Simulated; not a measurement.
CH₃BF₂···H₂S

Input

```
crystal:
  periodic: [false, false, false]
  atoms:
    - {symbol: B, position_ang: [-0.011110, -0.883012, 0.258142]}
    - {symbol: S, position_ang: [1.220152, 1.620643, -1.236434]}
    - {symbol: F, position_ang: [-0.047485, -1.534708, -0.897736]}
    - {symbol: F, position_ang: [1.116884, -1.006303, 0.946914]}
    - {symbol: H, position_ang: [2.352569, 1.210218, -0.644977]}
    - {symbol: C, position_ang: [-1.257955, -0.157192, 0.837004]}
    - {symbol: H, position_ang: [1.359967, 0.741622, -2.240621]}
    - {symbol: H, position_ang: [-1.852020, -0.877088, 1.412559]}
    - {symbol: H, position_ang: [-0.979980, 0.649409, 1.515866]}
    - {symbol: H, position_ang: [-1.900922, 0.236310, 0.049282]}
basis:
  gaussian: {orbitals: def2-TZVPP}
hamiltonian: {xc: pbe0, dispersion: d4}
output: {orbitals: {seedname: orbitals}}
```

Launched as:

```sh
dft run in.yaml --threads 4 --pin off --events-out ev --progress --plain --max-ram 9574MiB
```

The product side of a reaction path; geometry: PBE0-D4/def2-TZVP.

Theory: RKS PBE0-D4/def2-TZVPP.

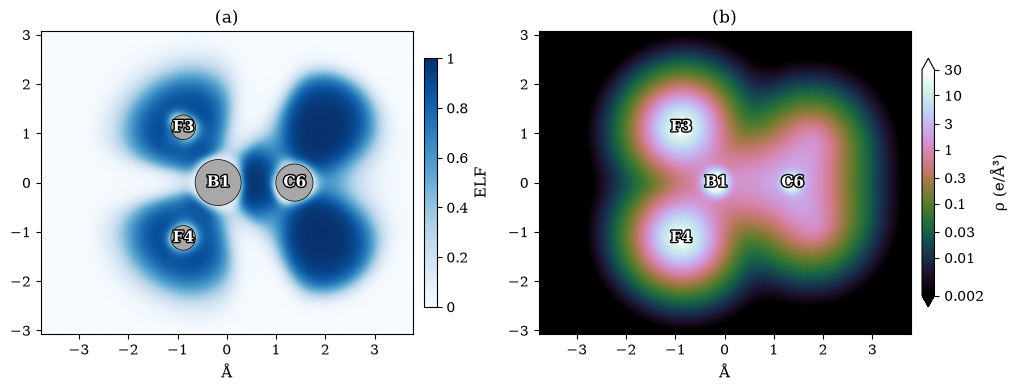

Figure 1. (a) ELF; (b) electron density on the plane of atoms F3, B1 and F4. Grey discs cover the atomic cores in the ELF map.

### Read the bonding off the picture.

- The section cuts through B, F and C sites.
- B–F (1.33 Å): ρ is about 2.2 e/Å³ halfway; the ELF peaks at about 0.85 between the atoms; a polar covalent bond.
- C–B (1.55 Å): ρ is about 1.5 e/Å³ halfway; the ELF peaks at about 1 between the atoms, as expected for localised, covalent bonding.
- The ELF also peaks beside F4 and F3, away from the bonds: lone-pair regions.

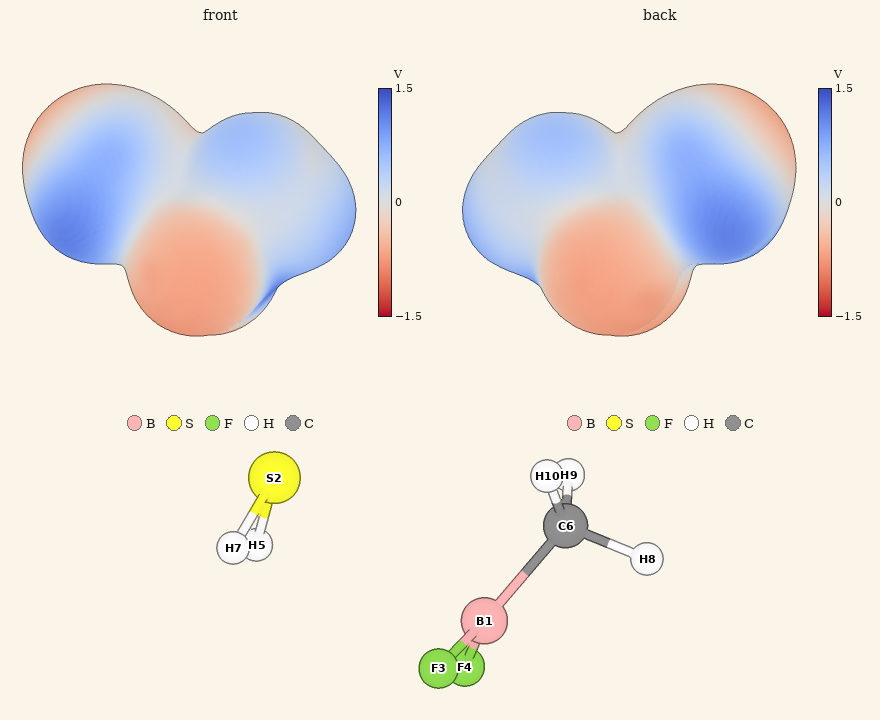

Figure 2. The electrostatic potential painted on the density surface at 0.001 e/bohr³, seen from the front and from behind; red is negative and blue positive. The bare structure is drawn below in the same view.

### Describe the electrostatic potential map.

The most negative region (about −0.7 V, or −16 kcal/mol for a unit charge) lies over F3 and F4, the most positive (about +1.1 V, or +25 kcal/mol for a unit charge) over B1, H5 and H7.

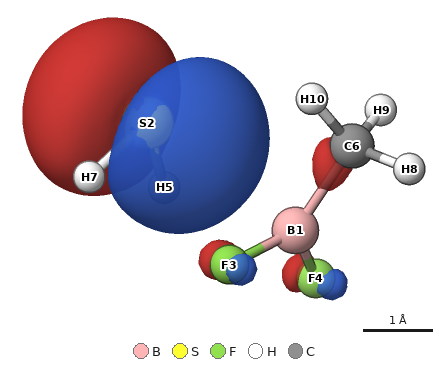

Figure 3. The HOMO at ±0.1 Å⁻³ᐟ² (blue and red are the two phases), seen at a tilt.

### What is the character of this orbital?

Its weight (Hirshfeld) is mainly on S2 (about 85 %); largely a lone pair of S2. Its energy is −7.81 eV.

The PBE0-D4/def2-TZVPP run behind this (10 atoms in its input) took 6.5 s of wall time on 4 threads of Intel Xeon at 2.5 GHz. The host was shared, so the time is rough. The program was a development build.
